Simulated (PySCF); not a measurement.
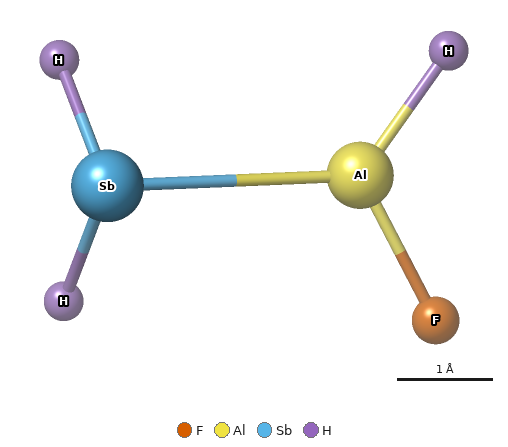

Figure 1. The structure (ball-and-stick view, seen on its broad side). Sticks mark near contacts.

**Frequency calculation of AlSbH$_{3}$F**

System: AlSbH$_{3}$F.
Method: HF/ANO-RCC-MB, RHF, sfX2C, IEF-PCM solvent acetonitrile (PySCF 2.14.0).

The run did not end well. The geometry was optimised with HF/ANO-RCC-MB symmetrised.

**Log**
```
PySCF version 2.14.0

[INPUT] num. atoms = 6
[INPUT] num. electrons = 76
[INPUT] charge = 0
[INPUT] spin (= nelec alpha-beta = 2S) = 0
[INPUT] symmetry False subgroup None
[INPUT] Mole.unit = angstrom
[INPUT] Symbol           X                Y                Z      unit          X                Y                Z       unit  Magmom
[INPUT]  1 F     -1.930663000000  -2.151443000000   0.982440000000 AA   -3.648424308831  -4.065638042613   1.856542533818 Bohr   0.0
[INPUT]  2 Al    -1.056213000000  -1.569030000000  -0.414758000000 AA   -1.995953299205  -2.965036981226  -0.783779027972 Bohr   0.0
[INPUT]  3 Sb     0.550070000000   0.679068000000  -0.041452000000 AA    1.039481649340   1.283252539956  -0.078332927315 Bohr   0.0
[INPUT]  4 H     -1.212510000000  -2.458438000000  -1.754081000000 AA   -2.291311823296  -4.645774514223  -3.314732690303 Bohr   0.0
[INPUT]  5 H      0.071042000000   1.428922000000  -1.547046000000 AA    0.134249923341   2.700271233366  -2.923493242104 Bohr   0.0
[INPUT]  6 H     -0.643147000000   1.550946000000   0.893418000000 AA   -1.215371687836   2.930863173990   1.688315334757 Bohr   0.0

nuclear repulsion = 273.786761008061
number of shells = 10
number of NR pGTOs = 262
number of NR cGTOs = 44
basis = ano-rcc-mb
ecp = {}

******** <class 'pyscf.solvent._attach_solvent.PCMsfX2C1eRHF'> ********
method = PCMsfX2C1eRHF
initial guess = minao
damping factor = 0
level_shift factor = 0
DIIS = <class 'pyscf.scf.diis.CDIIS'>
diis_start_cycle = 1
diis_space = 8
diis_damp = 0
SCF conv_tol = 1e-09
SCF conv_tol_grad = None
SCF max_cycles = 50
direct_scf = True
direct_scf_tol = 1e-13

******** <class 'pyscf.x2c.sfx2c1e.SpinFreeX2CHelper'> ********
approx = 1e
xuncontract = 1
******** <class 'pyscf.solvent.pcm.PCM'> (In testing) ********

WARN: PCM is an experimental feature. It is still in testing.
Features and APIs may be changed in the future.

lebedev_order = 29 (302 grids per sphere)
eps = 35.688
frozen = False
Set gradient conv threshold to 3.16228e-05
Initial guess from minao.
PCM E_diel = -0.000671616178974404
Solvent Energy = -0.000671616178974404
init E= -6821.17190376281
  HOMO = -0.225259130441767  LUMO = 0.042787408513344  gap/eV = 7.29392
PCM E_diel = -0.0279043726675353
Solvent Energy = -0.0279043726675353
cycle= 1 E= -6821.45706769225  delta_E= -0.285  |g|= 0.245  |ddm|= 2.67
  HOMO = -0.32522900894983  LUMO = 0.0630113104885597  gap/eV = 10.56456
PCM E_diel = -0.0175156051845958
Solvent Energy = -0.0175156051845958
cycle= 2 E= -6821.50037949117  delta_E= -0.0433  |g|= 0.0523  |ddm|= 0.68
  HOMO = -0.330994941759089  LUMO = 0.0611818027478558  gap/eV = 10.67167
PCM E_diel = -0.0181301291459782
Solvent Energy = -0.0181301291459782
cycle= 3 E= -6821.5023058436  delta_E= -0.00193  |g|= 0.0159  |ddm|= 0.126
  HOMO = -0.333561523490671  LUMO = 0.0615250340672172  gap/eV = 10.75085
PCM E_diel = -0.0180002824250246
Solvent Energy = -0.0180002824250246
cycle= 4 E= -6821.50259022596  delta_E= -0.000284  |g|= 0.0028  |ddm|= 0.0645
  HOMO = -0.333261744287412  LUMO = 0.0614161787807242  gap/eV = 10.73973
PCM E_diel = -0.0180236189472326
Solvent Energy = -0.0180236189472326
cycle= 5 E= -6821.50260026935  delta_E= -1e-05  |g|= 0.000602  |ddm|= 0.0123
  HOMO = -0.333327609713874  LUMO = 0.06146726154458  gap/eV = 10.74292
PCM E_diel = -0.0180154972745178
Solvent Energy = -0.0180154972745178
cycle= 6 E= -6821.50260071259  delta_E= -4.43e-07  |g|= 0.000102  |ddm|= 0.0026
  HOMO = -0.333320494557927  LUMO = 0.0614554253751103  gap/eV = 10.74240
PCM E_diel = -0.0180172872655587
Solvent Energy = -0.0180172872655587
cycle= 7 E= -6821.50260072599  delta_E= -1.34e-08  |g|= 1.83e-05  |ddm|= 0.000429
  HOMO = -0.333316848861185  LUMO = 0.0614533333091368  gap/eV = 10.74224
PCM E_diel = -0.018017550168157
Solvent Energy = -0.018017550168157
cycle= 8 E= -6821.50260072645  delta_E= -4.61e-10  |g|= 3.13e-06  |ddm|= 9.33e-05
  HOMO = -0.333316614991655  LUMO = 0.0614527586890309  gap/eV = 10.74222
```

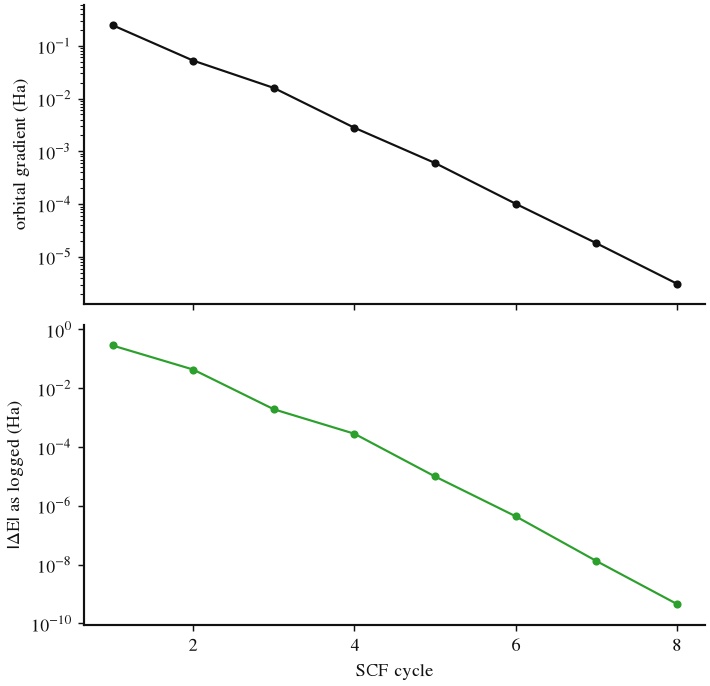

Figure 2. Convergence of the self-consistent field: orbital gradient and size of the energy change against the SCF cycle. The run ended after 8 cycles.

```
PCM E_diel = -0.0180176470273213
Solvent Energy = -0.0180176470273213
Extra cycle  E= -6821.50260072646  delta_E= -1.18e-11  |g|= 1.35e-06  |ddm|= 1.07e-05
converged SCF energy = -6821.50260072646
Final energy -6821.502600726464
```

This output came from the following input.

**Input file (job.py)**
```python
# [F][AlH][SbH2]
import numpy
from pyscf import gto, scf, solvent, symm
from pyscf.hessian import thermo

mol = gto.M(
    atom='geometry.xyz',
    basis='ano-rcc-mb',
    verbose=4,
    max_memory=1860,
)

hf = scf.RHF(mol)
hf = hf.sfx2c1e()
hf = hf.PCM()
hf.with_solvent.method = 'IEF-PCM'
hf.with_solvent.eps = 35.688
hf.kernel()

energy = hf.e_tot
print('Final energy', energy)
hess = hf.Hessian().kernel()
modes = thermo.harmonic_analysis(mol, hess)
print('frequencies (1/cm)', numpy.round(modes['freq_wavenumber'], 1))
symm.geom.TOLERANCE = 1e-3  # for the symmetry number
th = thermo.thermo(hf, modes['freq_au'], 800, 101325)
thermo.dump_thermo(mol, th)
```

**File geometry.xyz**
```
6
AlFH3Sb
F     -1.930663    -2.151443     0.982440
Al    -1.056213    -1.569030    -0.414758
Sb     0.550070     0.679068    -0.041452
H     -1.212510    -2.458438    -1.754081
H      0.071042     1.428922    -1.547046
H     -0.643147     1.550946     0.893418
```

Launch command:
```bash
OMP_NUM_THREADS=1 python job.py
```

**Outcome**

```tsv
quantity	value
outcome	stopped at the time limit
basis functions	44
hardware	1 thread of Arm Neoverse V2, 24 GiB of memory available, shared host
wall time	3.3 min
peak memory	0.43 GiB
```

**Diagnosis**

The run was cut off by its time limit, so the output is incomplete.
